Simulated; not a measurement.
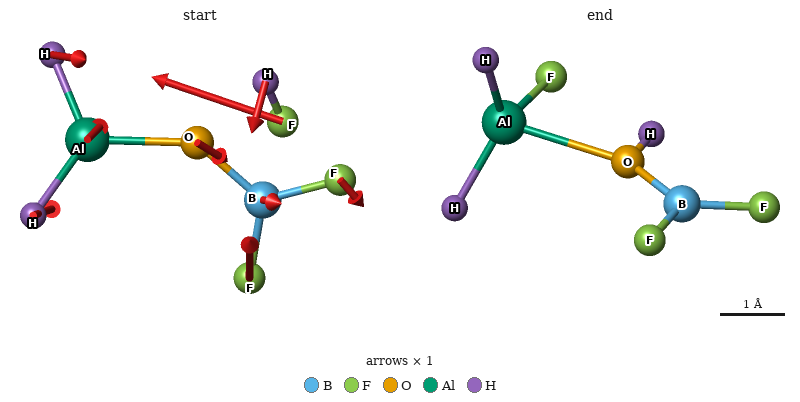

The structure of AlBH$_{3}$OF$_{3}$ before (left) and after (right) a relaxation, at one scale. The red arrows give the displacements, at their true length.

A ball-and-stick model, seen at a tilt.

The run was meant to prepare an end point of a later path (reaction) calculation, from a guessed geometry; whether the relaxed structure still is that end point isn't judged here.

The calculation used an electronic-structure code, RKS BLYP-D4/def2-SVP.

Input file:
```yaml
crystal:
  periodic: [false, false, false]
  atoms:
    - { symbol: B, position_ang: [-0.094518, -0.239996, -0.401992] }
    - { symbol: F, position_ang: [0.113066, -0.383519, 2.108942] }
    - { symbol: F, position_ang: [0.965792, 0.56475, -0.500644] }
    - { symbol: F, position_ang: [-1.315372, 0.303316, -0.495102] }
    - { symbol: O, position_ang: [0.079729, -1.607953, -0.293461] }
    - { symbol: Al, position_ang: [-0.867015, -3.067425, -0.372902] }
    - { symbol: H, position_ang: [-0.428202, -4.174859, 0.676306] }
    - { symbol: H, position_ang: [-1.977597, -3.210353, -1.498127] }
    - { symbol: H, position_ang: [0.692819, -1.020661, 1.745081] }
basis:
  gaussian: { orbitals: def2-SVP }
hamiltonian:
  xc: blyp
  dispersion: d4
relax:
  f_tol: 0.03
  max_steps: 50
```

Command:
```bash
dft run input.yaml --threads 2 --pin off --max-ram 3072MiB --backend cpu --events-out ev --progress --plain --runs-dir out
```

Question: Describe what moved and what it gained.

Answer: F2 moves most after the best rigid fit: 2.20 Å. Largest moves by element: F 2.20 Å, H 1.74 Å, Al 0.92 Å, O 0.85 Å, B 0.48 Å. Some distances before and after: F2–Al6 3.785 → 1.724 Å, O5–H9 2.208 → 0.988 Å, F2–H9 0.935 → 2.043 Å, O5–Al6 1.741 → 2.082 Å. New bonds form, among them: F2–Al6 (3.78 → 1.72 Å), O5–H9 (2.21 → 0.99 Å). Bonds break, among them: F2–H9 (0.94 → 2.04 Å). Bond angles that change, for instance: O5–Al6–H8 119.2° → 103.8°, O5–Al6–H7 113.8° → 103.3°, B1–O5–Al6 139.2° → 146.0°. After 40 accepted moves (46 points after the start) the energy has fallen by 25.3 kcal/mol. Largest force component: 0.88 eV/Å at the start, 0.012 eV/Å at the end. The line search rejected the trial steps at points 2, 22, 35, 40, 42, 45 of the run, counted from 0.

Limits of the set-up: the start holds two separate molecules, 2.2 Å apart at their closest, whose relative position is a soft coordinate.

Timing: a run of the BLYP-D4/def2-SVP relaxation behind this (9 atoms in its input) took 92 s of wall time on 2 threads of Arm Neoverse V2, with a peak memory of 0.15 GiB. The host was shared, and the program was a development build.
